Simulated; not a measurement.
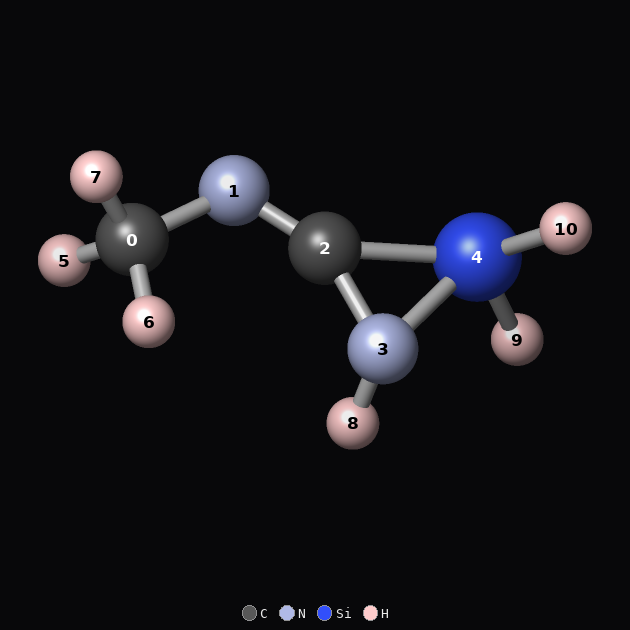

The structure as it stands in the input. Atoms are numbered from 0, in the order of the input.

Input:

```yaml
crystal:
  periodic: [false, false, false]
  atoms:
    - {symbol: C, position_ang: [-1.806000, -0.466500, 0.629700]}
    - {symbol: N, position_ang: [-0.751900, -0.994400, -0.144900]}
    - {symbol: C, position_ang: [0.194500, -0.223600, -0.329200]}
    - {symbol: N, position_ang: [0.856300, 0.974500, -0.083600]}
    - {symbol: Si, position_ang: [1.826500, -0.082100, -1.031600]}
    - {symbol: H, position_ang: [-2.005600, -0.987400, 1.531200]}
    - {symbol: H, position_ang: [-1.678600, 0.628200, 0.907200]}
    - {symbol: H, position_ang: [-2.733400, -0.462500, 0.017500]}
    - {symbol: H, position_ang: [1.095700, 1.077100, 0.922200]}
    - {symbol: H, position_ang: [3.036400, -0.185000, -0.136100]}
    - {symbol: H, position_ang: [2.031400, 0.664700, -2.261900]}
basis:
  gaussian: {orbitals: def2-SVP}
hamiltonian: {xc: pbe, dispersion: d4}
relax: {f_tol: 0.03, max_steps: 200}
```

It was started with:

```sh
dft run in.yaml --threads 4 --pin off --events-out ev --progress --plain --max-ram 10444MiB
```

Output (its end):

```
1204 factors; their error is unknown
mean field -13010.99044286 eV, -478.1450796091 hartree, gradient 2.9e-5 eV, S^2 0.000000; 1 other end points of the search recorded, 0 dependent functions left out
the calculation of the forces begins
reference -13010.99048056 eV, -478.1450809943 hartree; 23, 23 occupied and 81, 81 virtual orbitals, 1204 factors
Total energy: -13011.21334127 eV, -478.1532709746 hartree
Atom 0 at    -1.856661    -0.440852     0.656369 Å, force    -0.002012    -0.003129     0.001498 eV/Å
Atom 1 at    -0.812737    -0.950952    -0.212002 Å, force     0.000932     0.002088    -0.000247 eV/Å
Atom 2 at     0.268096    -0.296985    -0.334795 Å, force     0.011686    -0.011377    -0.012743 eV/Å
Atom 3 at     0.884485     0.867925     0.112883 Å, force     0.025203    -0.011157    -0.022870 eV/Å
Atom 4 at     1.983930     0.035959    -0.983280 Å, force    -0.020138     0.008510     0.018178 eV/Å
Atom 5 at    -1.979759    -1.109824     1.537035 Å, force    -0.002877    -0.001580    -0.001207 eV/Å
Atom 6 at    -1.699954     0.596319     1.043334 Å, force     0.001895     0.001803     0.001526 eV/Å
Atom 7 at    -2.830242    -0.453967     0.120679 Å, force    -0.000247     0.001582     0.000988 eV/Å
Atom 8 at     0.609607     1.589671     0.784121 Å, force    -0.002813     0.011452     0.009124 eV/Å
Atom 9 at     3.222115    -0.583445    -0.399630 Å, force    -0.006671     0.003554     0.001195 eV/Å
Atom 10 at     2.276419     0.689149    -2.304213 Å, force    -0.004958    -0.001746     0.004558 eV/Å
Dipole moment:     0.271575     0.433265     0.173653 e Å
```

The run behind this (11 atoms in its input) needed 13 s (wall time) on 4 threads of Arm Neoverse V2. The host was shared, and the program was a development build.
